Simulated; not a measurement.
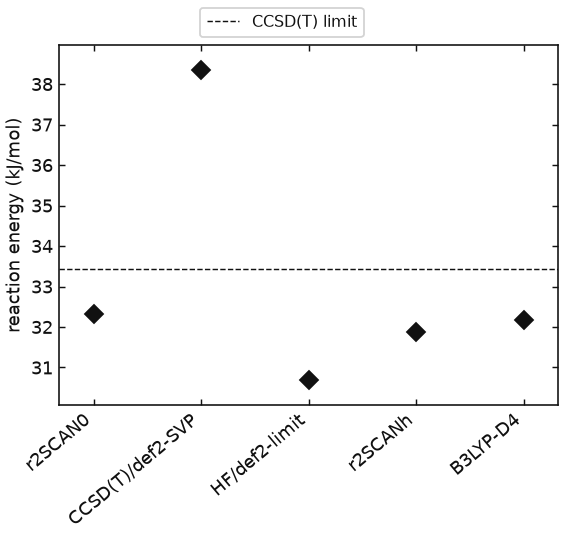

Electronic reaction energy of CH₇B₂FSi (BCB[SiH2]F) + SiH₄ ([SiH4]) → BSi₂H₆F (F[SiH2]B[SiH3]) + CH₅B (BC) (SMILES in brackets) at several levels (functionals in def2-TZVPP unless a basis is named), isolated molecules at PBE0-D4 triple-zeta geometries, minima by their frequencies, no zero-point or thermal terms. The line is frozen-core CCSD(T) at the basis limit (MP2 extrapolated from triple and quadruple zeta, plus CCSD(T) less MP2 in a smaller set). No dispersion term is added to r2SCAN0 and r2SCANh. The distance of CCSD(T)/def2-SVP to the limit includes basis error.

> What do zero-point energy and temperature add?

Zero-point change 3.0 kJ/mol; at 298.15 K and 1 bar the CCSD(T) limit plus thermal terms gives an enthalpy of reaction of 37.0 and a free energy of 27.3 kJ/mol (harmonic PBE0-D4 modes, ideal gas).

> What range do the values span, the line included?

From 30.7 kJ/mol (HF/def2-limit) to 38.3 kJ/mol (CCSD(T)/def2-SVP).

Known limits of this run: one conformer of each flexible molecule.
